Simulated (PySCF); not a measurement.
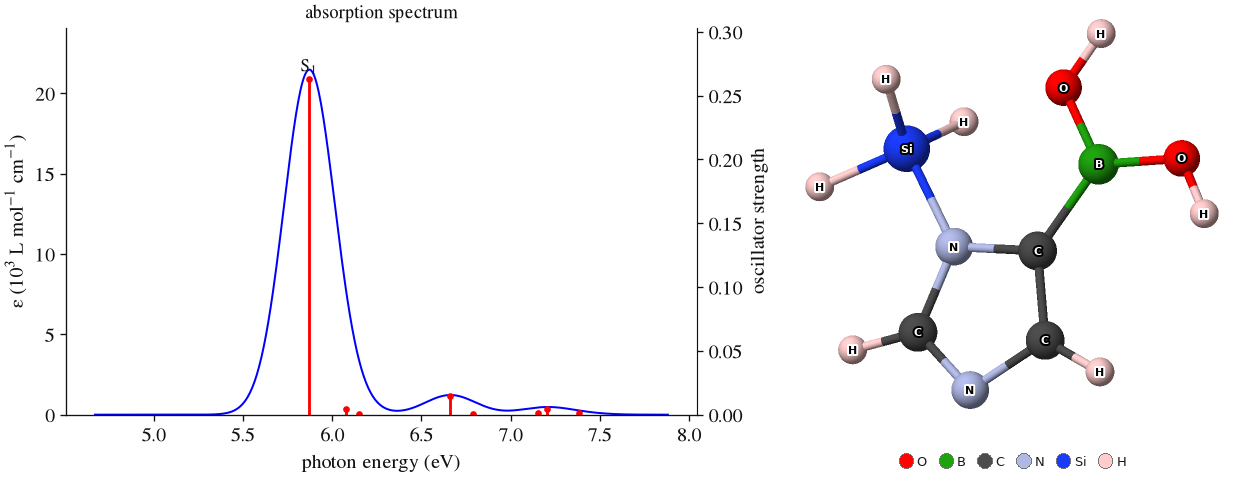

Computed absorption of C₃H₇BN₂O₂Si, SMILES OB(O)c1cncn1[SiH3]. Vertical TDDFT excitations, CAM-B3LYP/def2-SVPD, PySCF 2.14.0, at a GFN2-xTB geometry (no frequency check), gas phase. Only the first 8 singlet excitations are included; each is broadened by a Gaussian of 1/e half-width 0.20 eV. Sticks give oscillator strengths (right axis).

> Does any vertical transition fall in the visible?

No singlet lies below 3.1 eV (beyond 400 nm), so at this level no vertical transition falls in the visible.

> List the transitions behind the spectrum.

| state | E (eV) | λ (nm) | f | main character |
| --- | --- | --- | --- | --- |
| S1 | 5.87 | 211 | 0.263 | HOMO → LUMO+1 (95 %) |
| S2 | 6.08 | 204 | 0.005 | HOMO → LUMO (86 %) |
| S3 | 6.15 | 202 | 0.000 | HOMO−1 → LUMO+1 (94 %) |
| S4 | 6.66 | 186 | 0.015 | HOMO−2 → LUMO+1 (61 %) |
| S5 | 6.79 | 183 | 0.000 | HOMO → LUMO+3 (92 %) |
| S6 | 7.15 | 173 | 0.001 | HOMO → LUMO+2 (77 %) |
| S7 | 7.21 | 172 | 0.004 | HOMO−1 → LUMO+5 (77 %) |
| S8 | 7.38 | 168 | 0.001 | HOMO → LUMO+4 (85 %) |

Note: the tight-binding geometry is rougher than a DFT one and adds to the error; one conformer of a flexible molecule; core orbitals are frozen in the response.

Run time: the TDDFT CAM-B3LYP/def2-SVPD run behind this (16 atoms in its input) took 1.8 min of wall time on one thread of Arm Neoverse V1, with a peak memory of 1.2 GiB. The host was shared with other jobs, which can slow a run.
